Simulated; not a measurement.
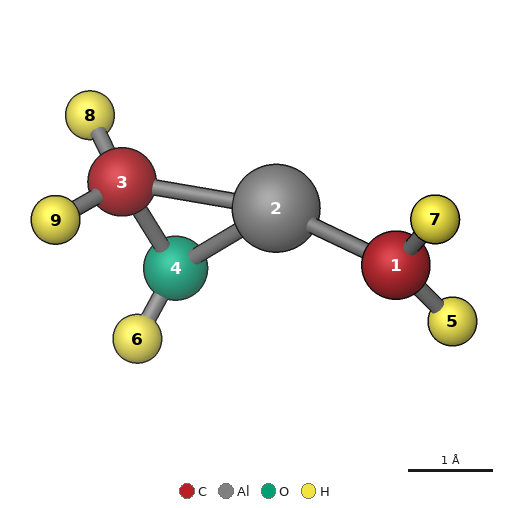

The atoms are numbered. The geometry was computed by an optimisation with PBE0-D4/def2-TZVP. No frequency run is at hand to confirm it as a minimum.

Estimate the angles Al2–C1–H5, Al2–C1–H7, C1–Al2–C3, C1–Al2–O4, C3–Al2–O4, Al2–C3–O4, Al2–C3–H8, Al2–C3–H9, O4–C3–H8, O4–C3–H9, Al2–O4–C3, Al2–O4–H6, C3–O4–H6.

| angle | degrees |
| --- | --- |
| Al2–C1–H5 | 120.8 |
| Al2–C1–H7 | 120.2 |
| C1–Al2–C3 | 160.0 |
| C1–Al2–O4 | 132.7 |
| C3–Al2–O4 | 45.8 |
| Al2–C3–O4 | 68.2 |
| Al2–C3–H8 | 126.9 |
| Al2–C3–H9 | 120.0 |
| O4–C3–H8 | 107.9 |
| O4–C3–H9 | 110.1 |
| Al2–O4–C3 | 66.1 |
| Al2–O4–H6 | 126.6 |
| C3–O4–H6 | 112.5 |

The PBE0-D4/def2-TZVP run behind this (9 atoms in its input) took 38 s (wall time) on 2 threads of Intel Xeon Platinum 8488C. The host was shared, and the program was a development build.
